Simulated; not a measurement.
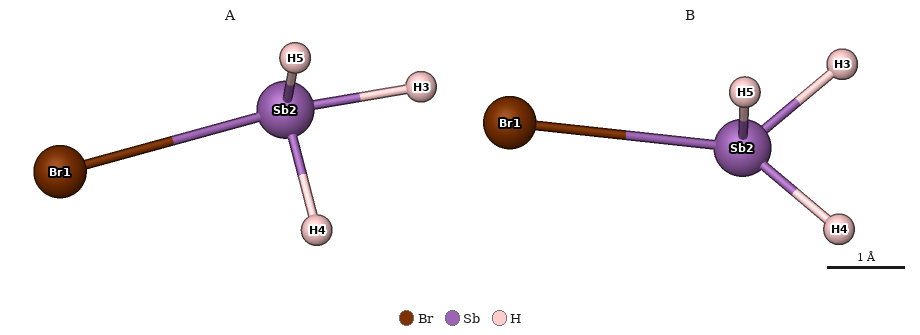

Two geometries of SbH3Br (charge −1) (coarse preliminary run), drawn at one scale. One is the start of a relaxation, the other its converged end. A ball-and-stick model, seen at a tilt.

All numbers below come from RKS PBE-D4/def2-SVPD. Set-up: force threshold 0.03 eV/Å; at most 250 steps.

> Which geometry has the lower energy?

Structure A is the relaxed one. The atom that moves furthest after the best rigid fit is H4 (0.83 Å). Largest moves by element: H 0.83 Å, Br 0.67 Å, Sb 0.52 Å. Among the contacts that change: Br1–Sb2 3.158 → 3.225 Å, Sb2–H3 1.768 → 1.814 Å, Sb2–H5 1.689 → 1.732 Å, Sb2–H4 1.764 → 1.732 Å. Bond angles that change, for instance: Br1–Sb2–H4 133.0° → 83.5°, Br1–Sb2–H3 135.3° → 166.2°, Br1–Sb2–H5 76.5° → 83.5°. Over 13 accepted moves (14 points after the start) the energy falls by 0.211 eV. The largest force component goes from 0.42 to 0.008 eV/Å. The line search rejected the trial step at point 7 of the run. The run took 5.5 s on 4 threads of AMD EPYC 9R45 96-Core, with other jobs on the host.
